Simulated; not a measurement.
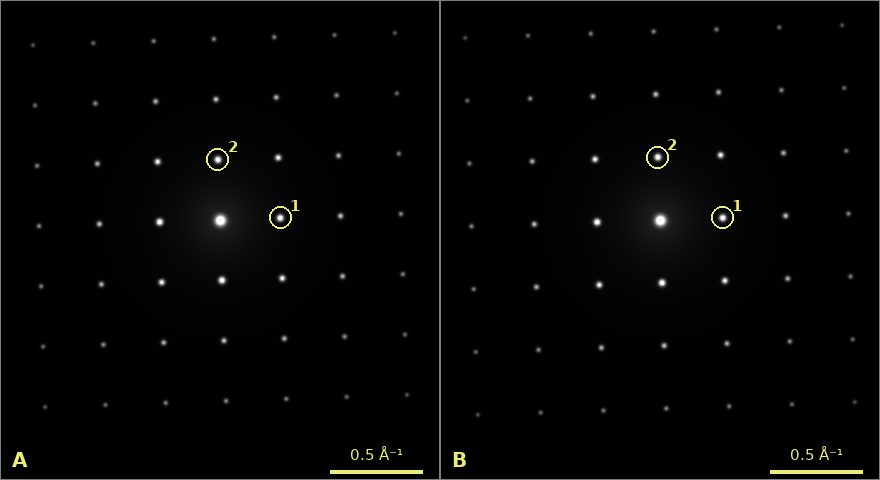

Kinematic electron diffraction patterns (300 kV, B = 0.5 Å², same scale) along [110] of the run's own cell, for the start and the end of one relaxation of K2Be with DFT PBE, scalar-relativistic, plane waves, PAW. k mesh 16×16×16. The start is a generated model structure, and the relaxation ends in the nearest stationary point of its symmetry, not necessarily the ground state. Spot 1 is -1 1 0 and spot 2 is 0 0 1 in both.

Start structure:

```yaml
crystal:
  lattice:
    - [-2.14706, 2.14706, 6.89343]
    - [2.14706, -2.14706, 6.89343]
    - [2.14706, 2.14706, -6.89343]
  atoms:
    - { symbol: K, position: [0.63303, 0.63303, 0.00000] }
    - { symbol: K, position: [0.36697, 0.36697, 0.00000] }
    - { symbol: Be, position: [0.00000, 0.00000, 0.00000] }
```

Which pattern belongs to the start structure, and which to the relaxed one?

Answer. A is the start: its cell gives d(1) = 3.036 Å, d(2) = 3.036 Å and an angle of 90.0°. B is the relaxed structure, with d(1) = 2.915 Å (-4.0 %), d(2) = 2.915 Å (-4.0 %) and 90.0°.

What did the relaxation do to the structure and the energy?

Answer. The volume changed by +4.6 % to 44.30 Å³ an atom; with the mean shift removed, the atoms moved by up to 0.11 Å relative to the cell; the space group stayed I4/mmm (No. 139); the free energy fell by 9.7 meV an atom. Relaxed cell: a = 8.347 Å, b = 8.347 Å, c = 8.347 Å, α = 151.41°, β = 151.41°, γ = 40.87°.

Timing: the PBE cell relaxation behind this (3 atoms in its input) took 2.2 min (wall time) on one thread of Intel Xeon 6975P-C (Granite Rapids), with a peak memory of 0.88 GiB. The command was `dft run input.yaml --threads 1 --pin off --max-ram 2560MiB --backend cpu --events-out ev --progress --plain --runs-dir out`. The host was shared with other jobs. The program was a development build.
